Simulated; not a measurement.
# FGeH$_{3}$O: what the fields show

Input

```
crystal:
  periodic: [false, false, false]
  atoms:
    - { symbol: Ge, position_ang: [0.0, 0.0, 0.0] }
    - { symbol: O, position_ang: [1.1168, 0.0, 1.6228] }
    - { symbol: H, position_ang: [0.2072, -0.2814, 1.96] }
    - { symbol: H, position_ang: [1.7092, 0.0, 0.376] }
    - { symbol: F, position_ang: [-0.7913, 1.3709, -0.5594] }
    - { symbol: H, position_ang: [-0.73, -1.2648, -0.5162] }
basis:
  gaussian: { orbitals: def2-SVP }
hamiltonian:
  xc: b3lyp
relax:
  f_tol: 0.15
  max_steps: 25
  restrain:
    - { distance: [1, 3], at: 2.21, k: 30.0 }
    - { distance: [0, 1], at: 1.77, k: 30.0 }
    - { distance: [0, 3], at: 1.55, k: 30.0 }
output:
  orbitals: {}
```

Launched as:

```sh
dft run input.yaml --threads 1 --pin off --max-ram 2048MiB --backend cpu --events-out ev --progress --plain --runs-dir out
```

The fields are those of the run's last geometry, not of the input's.

Not at a stationary point (largest force 1.2 eV/Å).

Level of theory: RKS B3LYP/def2-SVP.

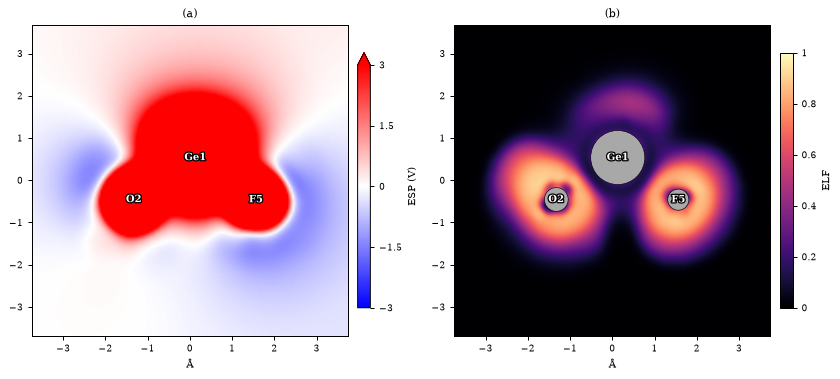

Figure 1. (a) molecular electrostatic potential; (b) ELF on the plane of atoms O2, Ge1 and F5. Grey discs cover the atomic cores in the ELF map.

Interpret the plot.

The plane passes through Ge, O and F nuclei.
Ge–F (1.75 Å): the ELF peaks at about 0.80 in the valence shell of F, 0.5 Å from its nucleus, and is about 0.25 at the midpoint.
Ge–O (1.76 Å): the ELF peaks at about 0.85 in the valence shell of O, 0.6 Å from its nucleus, and is about 0.35 at the midpoint.
The ELF also peaks beside F5 and O2, away from the bonds: lone-pair regions.
In this plane, outside the dense part of the molecule, the potential is most negative (−1.5 V) near F5.

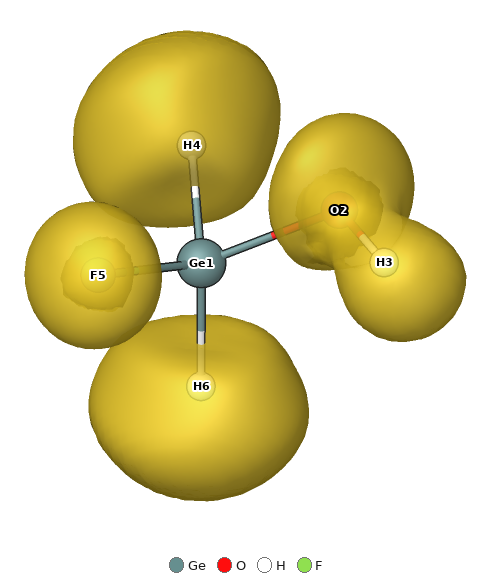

Figure 2. Isosurface of the electron localisation function at 0.75 (yellow), seen at a tilt. Only the valence region is drawn (cores and ρ < 0.01 e/Å³ removed).

What do the ELF domains correspond to?

The surface consists of two regions around hydrogen nuclei, one region wrapped around F (its valence shell) and one joined region spread over several atoms (H, O), in which their bonds and any lone pairs are merged.

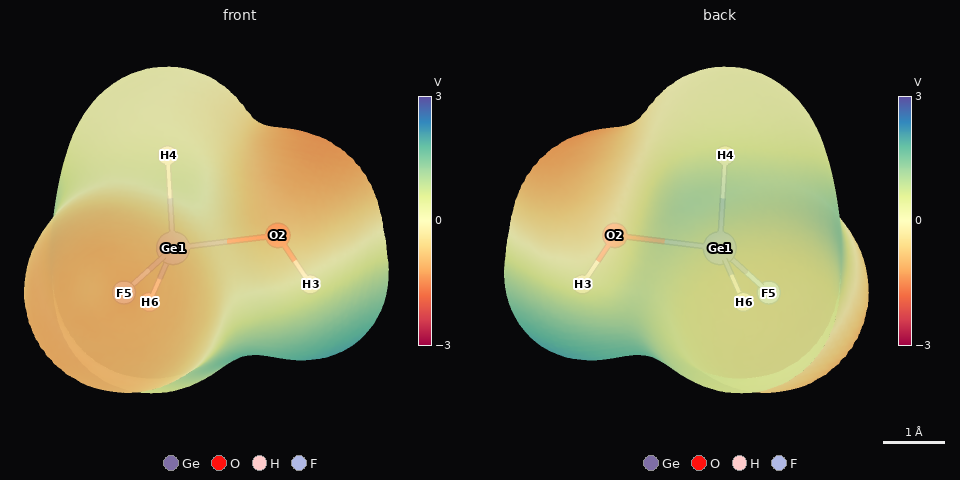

Figure 3. The molecular electrostatic potential painted on the density surface at 0.001 e/bohr³, seen from the front and from behind; the colour scale runs from red (negative) to blue (positive).

Which sites attract a positive test charge, and which a negative one?

A positive charge is drawn to the negative regions and a negative charge to the positive ones. The most negative region (about −1.3 V) lies over O2, the most positive (about +2.0 V) over H3. O2 is a likely acceptor of a hydrogen bond.

Run time: the B3LYP/def2-SVP relaxation behind this (6 atoms in its input) needed 11 s (wall time) on one thread of Intel Xeon 6975P-C (Granite Rapids), with a peak memory of 0.16 GiB. The host was shared, so the time is rough. The program was a development build.
